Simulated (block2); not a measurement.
# C2H2O (oxirene): DMRG/STO-3G

Aim: the vertical ionisation energy of C2H2O (oxirene) at DMRG/STO-3G, from 2 runs. Input form: a Python script.

The results are computed with block2 0.5.4.

2 further runs of the same task are left out: 1 that didn't finish, 1 set aside as unsound or not needed. Runs told in other sessions of the task aren't counted.

## (1) Starting point

The species is C2H2O (5 atoms), meant as a singlet with charge 0. SMILES: `C1=CO1`. The shape is that of a PBE0-D4/def2-TZVP optimisation.

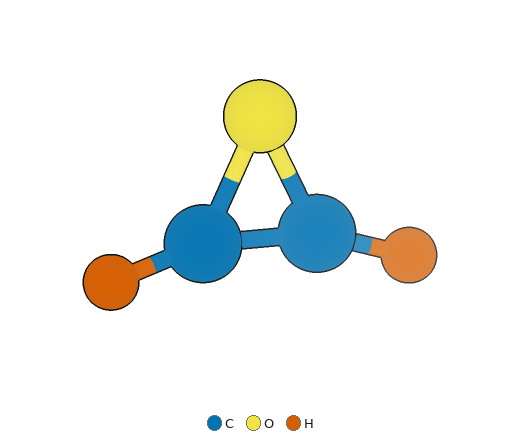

The structure, seen from a chosen angle (carbon blue, oxygen yellow, hydrogen orange).

## (2) The energy at DMRG/STO-3G

The input, block2_dmrg.py:

```python
import numpy as np
from pyscf import cc, dft, gto, mcscf, mp, scf
from pyblock2._pyscf.ao2mo import integrals as itg
from pyblock2.driver.core import DMRGDriver, SymmetryTypes
from scipy.stats import linregress

mol = gto.M(atom="""
C
C 1 1.259736
O 2 1.480406 1 64.82573
H 1 1.071406 2 162.01655 3 179.97576
H 2 1.071414 1 162.00639 4 -0.02944
""", basis="sto-3g", verbose=3, max_memory=2000)
print("basis functions                = %d" % (mol.nao))
mf = scf.RHF(mol)
mf.conv_tol = 1e-10
mf.max_cycle = 200
mf.kernel()
if not mf.converged:
    mf = mf.newton().run(mf.mo_coeff, mf.mo_occ)
print(f"E(SCF)                         = {mf.e_tot:.10f}")
# MP2, CCSD and CCSD(T) with the same frozen core
ref = mf
pt = mp.MP2(ref, frozen=3).run()
mycc = cc.CCSD(ref, frozen=3)
mycc.max_cycle = 150
mycc.kernel()
print(f"MP2 total energy               = {pt.e_tot:.10f}")
if mycc.converged:
    print("E(CCSD)                        = %.10f" % (mycc.e_tot))
    print("E(CCSD(T))                     = %.10f" % (mycc.e_tot + mycc.ccsd_t()))
    print(f"T1 diagnostic                  = {mycc.get_t1_diagnostic():.4f}")
# a few density functionals on the same geometry and basis
ks = dft.RKS(mol, xc="hse06").set(conv_tol=1e-9, verbose=3).run()
if ks.converged:
    print(f"E(HSE06)                       = {ks.e_tot:.8f}")
ks = dft.RKS(mol, xc="pbe0").set(conv_tol=1e-9, verbose=3).run()
if ks.converged:
    print(f"E(PBE0)                        = {ks.e_tot:.8f}")
ks = dft.RKS(mol, xc="m062x").set(conv_tol=1e-9, verbose=3).run()
if ks.converged:
    print("E(M06-2X)                      = %.8f" % (ks.e_tot))
# rotate to MP2 natural orbitals
occ_no, mo = mcscf.addons.make_natural_orbitals(mp.MP2(mf, frozen=3).run())
mf.mo_coeff = mo
ncas, n_elec, spin, ecore, h1e, g2e, orb_sym = itg.get_rhf_integrals(mf, ncore=3, ncas=14, pg_symm=False, g2e_symm=1)
dmrg = DMRGDriver(scratch="./tmp", symm_type=SymmetryTypes.SU2, stack_mem=1500 << 20, n_threads=1)
# order the orbitals along the chain
idx = dmrg.orbital_reordering(h1e, g2e, method="fiedler")
print("orbital order:", idx.tolist())
h1e = h1e[np.ix_(idx, idx)]
g2e = g2e[np.ix_(idx, idx, idx, idx)]
orb_sym = np.array(orb_sym)[idx]
dmrg.initialize_system(n_sites=ncas, n_elec=n_elec, spin=spin, orb_sym=orb_sym)
mpo = dmrg.get_qc_mpo(h1e=h1e, g2e=g2e, ecore=ecore, iprint=0)
occs = np.array([1.8] * 8 + [0.2] * 6)[idx]
psi = dmrg.get_random_mps(tag="GS", bond_dim=25, nroots=1, occs=occs)
bond_dims = [25] * 3 + [50] * 2 + [75] * 3 + [100] * 3
noises = [0.001] * 3 + [0.0001] * 2 + [0.0001] * 3 + [1e-05] * 3 + [0]
thrds = [1e-07] * 11
e = dmrg.dmrg(mpo, psi, n_sweeps=17, tol=1e-06, bond_dims=bond_dims, noises=noises, thrds=thrds, iprint=1)
ms, dws, es = dmrg.get_dmrg_results()
print("DW                             = %.3e" % (dws[-1]))
print("final energy                   = %.10f" % (e))
dm1 = dmrg.get_1pdm(psi)
print("occupation numbers             =", np.round(np.linalg.eigvalsh(dm1)[::-1], 5).tolist())
c_act = mf.mo_coeff[:, 3:17][:, idx]
dm_ao = c_act @ dm1 @ c_act.T + 2 * mf.mo_coeff[:, :3] @ mf.mo_coeff[:, :3].T
print("dipole / D                     =", np.round(scf.hf.dip_moment(mol, dm_ao, verbose=0), 4).tolist())
print(f"max block entropy              = {max(dmrg.get_bipartite_entanglement(psi)):.4f}")
# extrapolation to zero discarded weight
psi = dmrg.adjust_mps(psi, dot=2)[0]
back = [90, 75, 60, 45]
dmrg.dmrg(mpo, psi, n_sweeps=4 * len(back), tol=0, bond_dims=[m for m in back for _ in range(4)], noises=[0] * (4 * len(back)), thrds=[1e-9] * (4 * len(back)), iprint=1)
ms, dws, es = dmrg.get_dmrg_results()
ms, dws, es = ms[3::4], dws[3::4], np.array(es)[3::4, 0]
fit = linregress(dws, es)
print("bond dimensions                =", np.round(ms, 1).tolist())
print("discarded weights              =", np.round(dws, 12).tolist())
print("E(M)                           =", np.round(es, 9).tolist())
print(f"E(DW -> 0)                     = {fit.intercept:.8f}")
print("extrapolation error            = %.3e" % (abs(fit.intercept - es.min()) / 5))
```

On the command line:

```sh
$ python block2_dmrg.py
```

Standard output:

```text
basis functions                = 17
converged SCF energy = -149.623245516172
E(SCF)                         = -149.6232455162
E(RMP2) = -149.795174978249  E_corr = -0.171929462076885
E(SCS-RMP2) = -149.80343451481  E_corr = -0.180188998637726
E(CCSD) = -149.8339107547726  E_corr = -0.2106652386006497
MP2 total energy               = -149.7951749782
E(CCSD)                        = -149.8339107548
CCSD(T) correction = -0.00282363920617878
E(CCSD(T))                     = -149.8367343940
T1 diagnostic                  = 0.0074
converged SCF energy = -150.322958409749
E(HSE06)                       = -150.32295841
converged SCF energy = -150.31086522299
E(PBE0)                        = -150.31086522
converged SCF energy = -150.464777917681
E(M06-2X)                      = -150.46477792
E(RMP2) = -149.795174978249  E_corr = -0.171929462076885
E(SCS-RMP2) = -149.80343451481  E_corr = -0.180188998637726
orbital order: [8, 13, 12, 7, 3, 2, 11, 4, 9, 6, 10, 5, 1, 0]

Sweep =    0 | Direction =  forward | Bond dimension =   25 | Noise =  1.00e-03 | Dav threshold =  1.00e-07
Time elapsed =      0.194 | E =    -149.7615877472 | DW = 3.98480e-05

Sweep =    1 | Direction = backward | Bond dimension =   25 | Noise =  1.00e-03 | Dav threshold =  1.00e-07
Time elapsed =      0.412 | E =    -149.8013062925 | DE = -3.97e-02 | DW = 1.63799e-04

Sweep =    2 | Direction =  forward | Bond dimension =   25 | Noise =  1.00e-03 | Dav threshold =  1.00e-07
Time elapsed =      0.633 | E =    -149.8316103307 | DE = -3.03e-02 | DW = 2.47335e-04

Sweep =    3 | Direction = backward | Bond dimension =   50 | Noise =  1.00e-04 | Dav threshold =  1.00e-07
Time elapsed =      0.968 | E =    -149.8350092774 | DE = -3.40e-03 | DW = 1.68497e-05

Sweep =    4 | Direction =  forward | Bond dimension =   50 | Noise =  1.00e-04 | Dav threshold =  1.00e-07
Time elapsed =      1.434 | E =    -149.8362790054 | DE = -1.27e-03 | DW = 6.02846e-05

Sweep =    5 | Direction = backward | Bond dimension =   75 | Noise =  1.00e-04 | Dav threshold =  1.00e-07
Time elapsed =      2.087 | E =    -149.8373916737 | DE = -1.11e-03 | DW = 2.01430e-05

Sweep =    6 | Direction =  forward | Bond dimension =   75 | Noise =  1.00e-04 | Dav threshold =  1.00e-07
Time elapsed =      2.959 | E =    -149.8375871951 | DE = -1.96e-04 | DW = 3.30353e-05

Sweep =    7 | Direction = backward | Bond dimension =   75 | Noise =  1.00e-04 | Dav threshold =  1.00e-07
Time elapsed =      3.763 | E =    -149.8377266648 | DE = -1.39e-04 | DW = 3.46665e-05

Sweep =    8 | Direction =  forward | Bond dimension =  100 | Noise =  1.00e-05 | Dav threshold =  1.00e-07
Time elapsed =      4.801 | E =    -149.8379278844 | DE = -2.01e-04 | DW = 1.55719e-05

Sweep =    9 | Direction = backward | Bond dimension =  100 | Noise =  1.00e-05 | Dav threshold =  1.00e-07
Time elapsed =      5.995 | E =    -149.8380171616 | DE = -8.93e-05 | DW = 2.17103e-05

Sweep =   10 | Direction =  forward | Bond dimension =  100 | Noise =  1.00e-05 | Dav threshold =  1.00e-07
Time elapsed =      7.218 | E =    -149.8380236116 | DE = -6.45e-06 | DW = 2.30675e-05

Sweep =   11 | Direction = backward | Bond dimension =  100 | Noise =  0.00e+00 | Dav threshold =  1.00e-07
Time elapsed =      8.376 | E =    -149.8380345065 | DE = -1.09e-05 | DW = 2.17820e-05

Sweep =   12 | Direction =  forward | Bond dimension =  100 | Noise =  0.00e+00 | Dav threshold =  1.00e-07
Time elapsed =      9.513 | E =    -149.8380359884 | DE = -1.48e-06 | DW = 2.16825e-05

Sweep =   13 | Direction = backward | Bond dimension =  100 | Noise =  0.00e+00 | Dav threshold =  1.00e-07
Time elapsed =     10.623 | E =    -149.8380378967 | DE = -1.91e-06 | DW = 2.17486e-05

Sweep =   14 | Direction =  forward | Bond dimension =  100 | Noise =  0.00e+00 | Dav threshold =  1.00e-07
Time elapsed =     11.739 | E =    -149.8380379037 | DE = -7.04e-09 | DW = 2.17476e-05

DW                             = 2.175e-05
final energy                   = -149.8380379037
occupation numbers             = [1.99722, 1.99717, 1.98113, 1.97853, 1.97737, 1.9432, 1.94285, 1.88621, 0.11415, 0.06623, 0.0514, 0.03108, 0.02157, 0.01188]
dipole / D                     = [-0.0001, 0.0001, -1.3946]
max block entropy              = 0.4476

Sweep =    0 | Direction = backward | Bond dimension =   90 | Noise =  0.00e+00 | Dav threshold =  1.00e-09
Time elapsed =      1.196 | E =    -149.8380096535 | DW = 2.98624e-05

Sweep =    1 | Direction =  forward | Bond dimension =   90 | Noise =  0.00e+00 | Dav threshold =  1.00e-09
Time elapsed =      2.304 | E =    -149.8379585575 | DE = 5.11e-05 | DW = 2.75165e-05

Sweep =    2 | Direction = backward | Bond dimension =   90 | Noise =  0.00e+00 | Dav threshold =  1.00e-09
Time elapsed =      3.403 | E =    -149.8379575597 | DE = 9.98e-07 | DW = 2.70459e-05

Sweep =    3 | Direction =  forward | Bond dimension =   90 | Noise =  0.00e+00 | Dav threshold =  1.00e-09
Time elapsed =      4.506 | E =    -149.8379576809 | DE = -1.21e-07 | DW = 2.67715e-05

Sweep =    4 | Direction = backward | Bond dimension =   75 | Noise =  0.00e+00 | Dav threshold =  1.00e-09
Time elapsed =      5.447 | E =    -149.8379001220 | DE = 5.76e-05 | DW = 4.48470e-05

Sweep =    5 | Direction =  forward | Bond dimension =   75 | Noise =  0.00e+00 | Dav threshold =  1.00e-09
Time elapsed =      6.284 | E =    -149.8377822645 | DE = 1.18e-04 | DW = 3.91892e-05

Sweep =    6 | Direction = backward | Bond dimension =   75 | Noise =  0.00e+00 | Dav threshold =  1.00e-09
Time elapsed =      7.106 | E =    -149.8377795419 | DE = 2.72e-06 | DW = 3.70060e-05

Sweep =    7 | Direction =  forward | Bond dimension =   75 | Noise =  0.00e+00 | Dav threshold =  1.00e-09
Time elapsed =      7.929 | E =    -149.8377781512 | DE = 1.39e-06 | DW = 3.63842e-05

Sweep =    8 | Direction = backward | Bond dimension =   60 | Noise =  0.00e+00 | Dav threshold =  1.00e-09
Time elapsed =      8.594 | E =    -149.8376773724 | DE = 1.01e-04 | DW = 6.82167e-05

Sweep =    9 | Direction =  forward | Bond dimension =   60 | Noise =  0.00e+00 | Dav threshold =  1.00e-09
Time elapsed =      9.184 | E =    -149.8374815812 | DE = 1.96e-04 | DW = 5.60821e-05

Sweep =   10 | Direction = backward | Bond dimension =   60 | Noise =  0.00e+00 | Dav threshold =  1.00e-09
Time elapsed =      9.765 | E =    -149.8374708300 | DE = 1.08e-05 | DW = 5.14655e-05

Sweep =   11 | Direction =  forward | Bond dimension =   60 | Noise =  0.00e+00 | Dav threshold =  1.00e-09
Time elapsed =     10.383 | E =    -149.8374698545 | DE = 9.76e-07 | DW = 5.09018e-05

Sweep =   12 | Direction = backward | Bond dimension =   45 | Noise =  0.00e+00 | Dav threshold =  1.00e-09
Time elapsed =     10.917 | E =    -149.8373327976 | DE = 1.37e-04 | DW = 1.06357e-04

Sweep =   13 | Direction =  forward | Bond dimension =   45 | Noise =  0.00e+00 | Dav threshold =  1.00e-09
Time elapsed =     11.350 | E =    -149.8368237767 | DE = 5.09e-04 | DW = 7.84736e-05

Sweep =   14 | Direction = backward | Bond dimension =   45 | Noise =  0.00e+00 | Dav threshold =  1.00e-09
Time elapsed =     11.760 | E =    -149.8368327211 | DE = -8.94e-06 | DW = 6.96622e-05

Sweep =   15 | Direction =  forward | Bond dimension =   45 | Noise =  0.00e+00 | Dav threshold =  1.00e-09
Time elapsed =     12.180 | E =    -149.8368336474 | DE = -9.26e-07 | DW = 6.96654e-05

bond dimensions                = [90, 75, 60, 45]
discarded weights              = [2.6771476e-05, 3.6384172e-05, 5.0901785e-05, 6.9665449e-05]
E(M)                           = [-149.837957681, -149.837778151, -149.837469854, -149.836833647]
E(DW -> 0)                     = -149.83871224
extrapolation error            = 1.509e-04
```

It took 28 s on 1 thread of AMD EPYC 9R45 (Zen 5), shared host; peak memory 0.35 GiB.

[end of part 1 of 2]
